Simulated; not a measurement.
**Hf-Y mixtures: scan of ordered alloys across composition from a Python script**

Aim: a scan of ordered alloys across composition, for Hf-Y mixtures, run from a script.

Computed with an electronic-structure code through its Python package. Level of theory: DFT PBEsol, plane waves, PAW.

## 1. Starting point

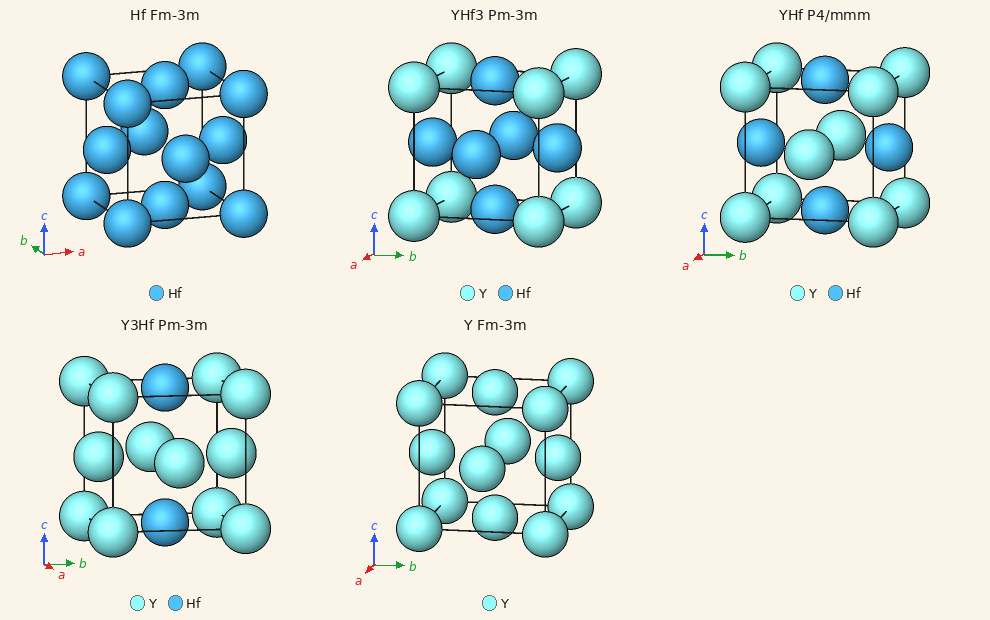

The starting structures, one conventional cell each, each at its own scale.

No structure file is read: the coordinates are typed or built in the script.

## 2. Script

hf.py

```python
"""Mixing of Hf and Y on the fcc lattice, after relaxing cells and atoms."""

from collections import Counter
import logging
import sys
import warnings

import dft
import numpy as np
import pandas as pd

logging.basicConfig(stream=sys.stdout, format="%(name)s: %(message)s")
log = logging.getLogger("hf")
log.setLevel(logging.INFO)


def fcc(A, a):
    return (
        dft.Lattice.fcc(a)
        .space_group(225)
        .atom(A, (0, 0, 0))
        .primitive()
    )

A_FIRST, A_LAST = 4.47, 5.09


def ground_state(name, crystal):
    calc = (
        crystal.calculation()
        .functional(dft.Functional.PBESOL)
        .basis(470)
        .kpoints(spacing=0.3)
        .occupations("fermi_dirac", width=0.1)
        .band_table()
    )
    calc = calc.relax(force_tolerance=0.01, max_steps=40, cell=True)
    return calc.run(threads=1)


def volume_per_atom(outcome):
    return abs(np.linalg.det(outcome.lattice.cell_ang)) / len(outcome.lattice.sites)


def counts(outcome):
    return Counter(site.symbol for site in outcome.lattice.sites)

warnings.simplefilter("ignore", dft.DeckWarning)

# ordered cells: the first k mixed sites take the second element
phases = {}
for k in range(4 + 1):
    a = A_FIRST + (A_LAST - A_FIRST) * k / 4
    cell = fcc("Hf", a).conventional().resolved()
    sites = [site.position for site in cell.sites if site.symbol == "Hf"]
    for position in sites[:k]:
        cell = cell.substitution("Y", at=position, replaces="Hf")
    phases[f"Hf{4 - k}Y{k}"] = cell.resolved()

done = {name: ground_state(name, crystal) for name, crystal in phases.items()}

# x is the share of the second element on the mixed sites; both end members stand on this same lattice
x = {name: counts(o)["Y"] / (counts(o)["Hf"] + counts(o)["Y"]) for name, o in done.items()}
first, last = min(x, key=x.get), max(x, key=x.get)
energy = {name: o.report["energy_sigma0_ev"] / len(o.lattice.sites) for name, o in done.items()}
volume = {name: volume_per_atom(o) for name, o in done.items()}
rows = []
for name in sorted(done, key=x.get):
    line = lambda table: (1 - x[name]) * table[first] + x[name] * table[last]
    rows.append((name, x[name], 1000 * (energy[name] - line(energy)), volume[name], 100 * (volume[name] / line(volume) - 1)))
print(pd.DataFrame(rows, columns=["cell", "x(Y)", "E_mix (meV/atom)", "V (A^3/atom)", "excess V (%)"]).round(4).to_string(index=False))
```

## 3. The input behind the calls

The package turns the script's settings into the engine's input (first run):

```yaml
crystal:
  lattice:
    - [4.47, 0.0, 0.0]
    - [2.737085596094334e-16, 4.47, 0.0]
    - [2.737085596094334e-16, 2.737085596094334e-16, 4.47]
  atoms:
    - { symbol: Hf, position: [0.0, 0.0, 0.0] }
    - { symbol: Hf, position: [0.0, 0.5, 0.5] }
    - { symbol: Hf, position: [0.5, 0.0, 0.5] }
    - { symbol: Hf, position: [0.5, 0.5, 0.0] }
basis:
  ecutwfc: 470.0
kpoints:
  mp_grid:
    kspacing: 0.3
hamiltonian:
  xc: pbesol
scf:
  occupations:
    method: fermi_dirac
    width: 0.1
relax:
  f_tol: 0.01
  max_steps: 40
  cell: {}
output:
  eigenvalues: true
```

## 4. Launch

Launch:

```bash
$ python hf.py
```

The log of the run:

```text
 cell  x(Y)  E_mix (meV/atom)  V (A^3/atom)  excess V (%)
Hf4Y0  0.00            0.0000       21.4777        0.0000
Hf3Y1  0.25          136.0950       23.2224       -2.5381
Hf2Y2  0.50          164.2008       25.3039       -3.3339
Hf1Y3  0.75          120.0211       27.7814       -2.6103
Hf0Y4  1.00            0.0000       30.8755        0.0000
```

It took 83 s on 1 thread of Arm Neoverse V2, shared host; peak memory 0.57 GiB.

Lines on the test bed's own set-up are left out of the output.

## 5. Run by run

The 5 runs, in the order started:

```csv
run,system,space group at the end,energy (eV/atom),from the elements (meV/atom),final volume (Å³/atom),pressure (GPa),SCF cycles in all,CPU time (s)
1,Hf (4 atoms),Fm-3m,-15597.9649,0.0,21.48,0.01,30,16
2,YHf3 (4 atoms),Pm-3m,-12647.1004,136.1,23.22,-0.03,32,17
3,YHf (4 atoms),P4/mmm,-9696.3439,164.2,25.30,0.00,34,29
4,Y3Hf (4 atoms),Pm-3m,-6745.6596,120.0,27.78,0.00,29,12
5,Y (4 atoms),Fm-3m,-3795.0512,0.0,30.88,0.03,14,6.1
```

Energies are extrapolated to zero smearing width, as in the script. Totals carry meaning only in balanced differences at one level of theory.

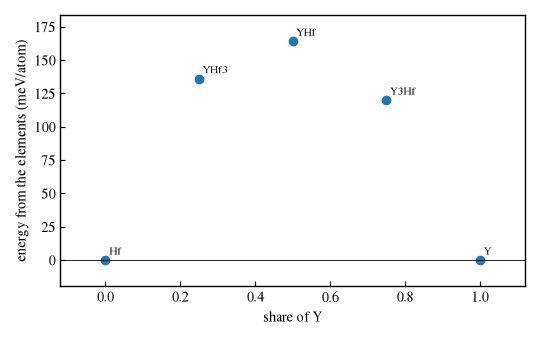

Energy from the elements against composition.

## 6. Path of the relaxation of run 2

Relaxation path:

```csv
step,E - E(step 1) (eV/cell),largest force component (eV/Å),pressure (GPa),volume (Å³)
1,0.0000,0.0000,-4.79,98.93
2,-0.0116,0.0000,5.35,87.61
3,-0.0948,0.0000,-0.33,93.24
4,-0.0952,0.0000,-0.02,92.89
5,-0.0947,0.0000,-0.03,92.89
```

Step 1 is the start. Step 5 repeats the geometry before it on a plane-wave basis chosen anew for that cell, so its energy need not be comparable with the rows above.

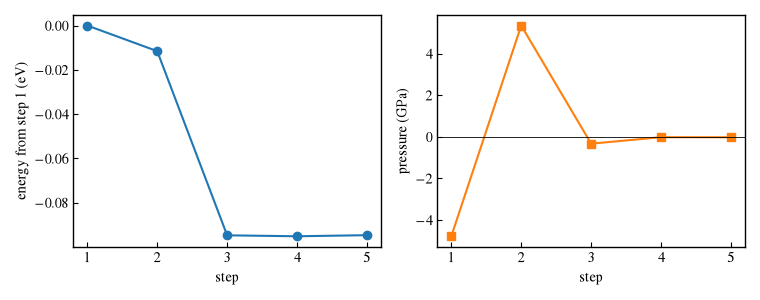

Energy and pressure along the relaxation.

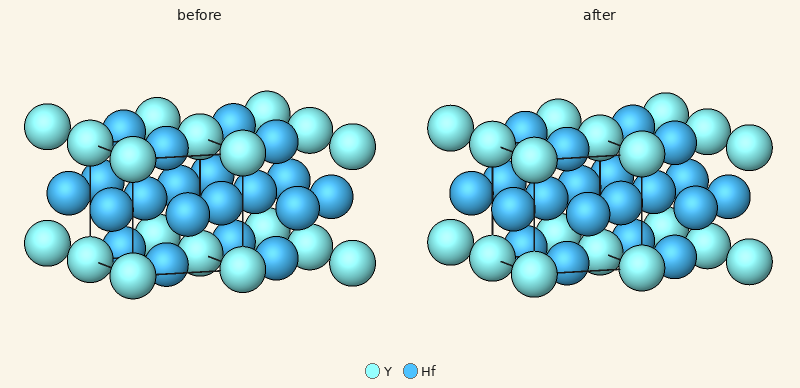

The structure before (left) and after (right) the relaxation, drawn at the same scale.

|  | before | after | change |
| --- | --- | --- | --- |
| a (Å) | 4.625 | 4.529 | -2.1 % |
| b (Å) | 4.625 | 4.529 | -2.1 % |
| c (Å) | 4.625 | 4.529 | -2.1 % |
| volume (Å³/atom) | 24.73 | 23.22 | -6.1 % |
| shortest distance (Å) | 3.270 | 3.202 | -2.1 % |
| space group (0.01 Å) | Pm-3m | Pm-3m | same |

Forces and stress were held to the start's 48 operations: a distortion of lower symmetry was not tested.

## 7. The relaxation of run 4, step by step

Relaxation path:

```
step  energy from step 1 (eV/cell)  largest force component (eV/Å)  pressure (GPa)  volume (Å³)
   1                        0.0000                          0.0000           -3.68       120.19
   2                       -0.1025                          0.0000            1.15       108.83
   3                       -0.1104                          0.0000           -0.10       111.34
   4                       -0.1105                          0.0000            0.00       111.13
   5                       -0.1102                          0.0000            0.00       111.13
```

Step 1 is the start. Step 5 repeats the geometry before it on a plane-wave basis chosen anew for that cell, so its energy need not be comparable with the rows above.

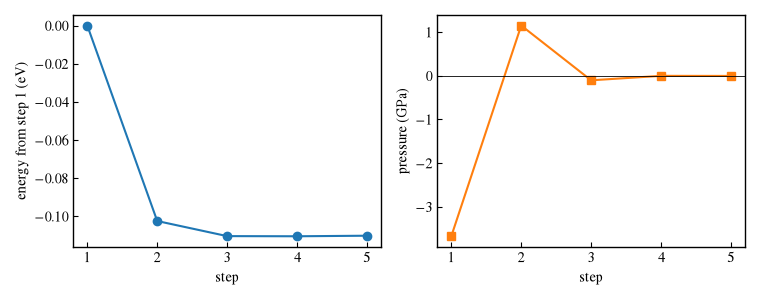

Energy and pressure along the relaxation.

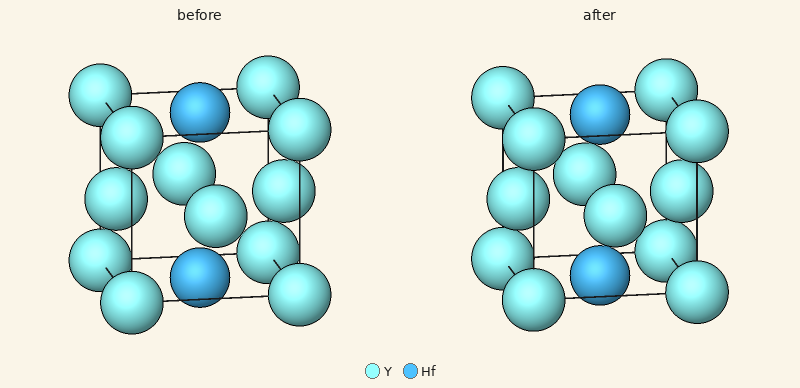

The structure before (left) and after (right) the relaxation, drawn at the same scale.

|  | before | after | change |
| --- | --- | --- | --- |
| a (Å) | 4.935 | 4.808 | -2.6 % |
| b (Å) | 4.935 | 4.808 | -2.6 % |
| c (Å) | 4.935 | 4.808 | -2.6 % |
| volume (Å³/atom) | 30.05 | 27.78 | -7.5 % |
| shortest distance (Å) | 3.490 | 3.400 | -2.6 % |
| space group (0.01 Å) | Pm-3m | Pm-3m | same |

Forces and stress were held to the start's 48 operations: a distortion of lower symmetry was not tested.

## 8. What came out

| quantity | value |
| --- | --- |
| runs compared | 5 |
| energy of YHf3 (run 2) from the elements | 136 meV/atom |
| energy of YHf (run 3) from the elements | 164 meV/atom |
| energy of Y3Hf (run 4) from the elements | 120 meV/atom |

In words: Mixing energies: +136 meV an atom at x(Y) = 0.25 (volume -2.5 % off the straight line), +164 meV an atom at x(Y) = 0.50 (volume -3.3 % off the straight line) and +120 meV an atom at x(Y) = 0.75 (volume -2.6 % off the straight line). All are positive, so the end members on this lattice are favoured over these cells. In run 2, over 3 moves the cell shrank by 6.1 % in volume, and the space group stayed Pm-3m. In run 4, the volume shrank by 7.5 % over 3 moves, and the space group stayed Pm-3m. Reading the output:
- No spin polarisation was allowed.
- For the metals among these cells the mesh is coarse, so their volumes and pressures are rough.
- Spin-orbit coupling, which matters for elements this heavy, is left out.
- These are small ordered cells, with both end members on the same lattice, which need not be their own; they aren't random solutions. Differences under about 40 meV an atom lie within the error of mesh and functional.
- The cells are prototypes set up for this calculation and needn't exist.
